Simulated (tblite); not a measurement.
**Frequency calculation of BPH$_{5}$ (charge −1)**

System: BPH$_{5}$, charge −1.
Method: GFN2-xTB harmonic vibrations, gas phase (tblite 0.8.0).

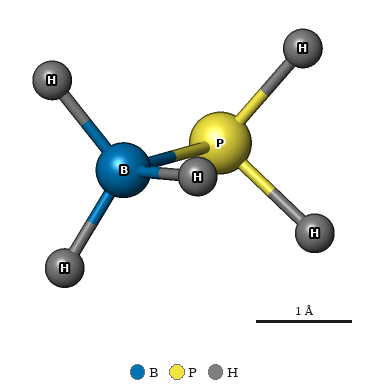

Fig. 1: The input geometry (ball-and-stick view, seen at a tilt). Bond lengths as drawn: B–H 1.21 Å, B–P 1.99 Å and H–P 1.39 Å.

Input file
```
{"job": {"kind": "ir", "xc": "GFN2-xTB", "basis": "xTB"}, "charge": -1, "multiplicity": 1}
B     -0.799732    -0.117647    -0.059173
P      1.119932     0.034479    -0.573942
H     -1.398761     0.687136    -0.739171
H     -1.135330    -1.250016    -0.331233
H     -0.908056     0.116730     1.122690
H      1.435674     1.223584     0.064084
H      1.692940    -0.684458     0.462589
```

The first line tells a small driver script what to run in tblite; the rest is the geometry in Å.

Run on 1 CPU thread, shared host.

Launch command:
```bash
OMP_NUM_THREADS=1 python <driver script> task.json out
```

The program's output
```
mode    cm-1     km/mol
  1     226.7      2.47
  2     506.2      0.04
  3     550.1      2.66
  4     603.7      5.88
  5     847.8     35.85
  6     874.8     25.89
  7    1101.2    493.87
  8    1191.8     10.48
  9    1231.1     96.37
 10    1243.3    105.41
 11    2189.8    108.15
 12    2215.2    389.04
 13    2224.8    698.04
 14    2296.2    216.33
 15    2327.4    413.92
ZPE 117.413  H(298)-E 130.701  G(298)-E 52.338 kJ/mol  S 262.83 J/(mol K)
```

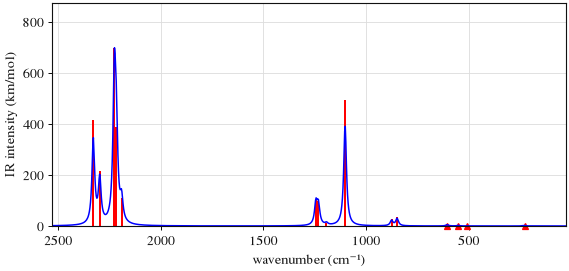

Fig. 2: Harmonic infrared spectrum, unscaled: sticks (degenerate modes added up, dark ones marked on the axis) with a Lorentzian envelope of 16 cm⁻¹ full width, scaled to the tallest stick. 15 modes from 227 to 2327 cm⁻¹, none imaginary. The strongest line is at 2225 cm⁻¹ (698 km/mol). All modes, in cm⁻¹ (km/mol): 227 (2.5), 506 (0.0), 550 (2.7), 604 (5.9), 848 (36), 875 (26), 1101 (494), 1192 (10.5), 1231 (96), 1243 (105), 2190 (108), 2215 (389), 2225 (698), 2296 (216), 2327 (414).

Results in brief

- outcome: converged
- total energy: −176.9842 eV
- zero-point energy: 28.0620 kcal/mol
- peak memory: 0.19 GiB

The GFN2-xTB harmonic vibrations run behind this (7 atoms in its input) took 0.08 s of wall time on one thread of Arm Neoverse V2. The machine was shared, so the time is rough.
